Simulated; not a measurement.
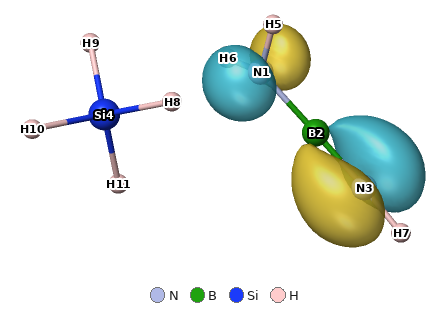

*BH₇N₂Si. The HOMO at ±0.2 Å⁻³ᐟ² (yellow and cyan are the two phases), seen at an oblique angle.*

At this geometry the atoms fall into two loosely joined parts.

The calculation used UKS PBE0/def2-SVP.

| atom | x (Å) | y (Å) | z (Å) |
| --- | --- | --- | --- |
| N | -0.6490 | 1.0998 | 0.5116 |
| B | 0.0118 | 0.7737 | 1.7029 |
| N | 0.6078 | 0.4591 | 2.7533 |
| Si | 0.0074 | -0.9298 | -2.0318 |
| H | -1.6434 | 0.9249 | 0.4329 |
| H | -0.3580 | 1.9182 | -0.0085 |
| H | 1.1061 | 0.1771 | 3.5670 |
| H | -0.8940 | -1.6506 | -1.0875 |
| H | -0.6447 | 0.3286 | -2.5044 |
| H | 0.2473 | -1.8027 | -3.2232 |
| H | 1.3165 | -0.6247 | -1.3873 |

Question: Where does this orbital lie, and at what energy?

Answer: Its weight (Hirshfeld) is mainly on N3 (about 50 %), N1 (about 25 %) and B2 (about 15 %); largely a combination of lone pairs on N3 and N1. Its energy is −6.94 eV.

Cost: the PBE0/def2-SVP relaxation behind this (11 atoms in its input) took 1.8 min (wall time) on 2 threads of Arm Neoverse V2, with a peak memory of 0.28 GiB. The host was shared, so the time is rough. The program was a development build.
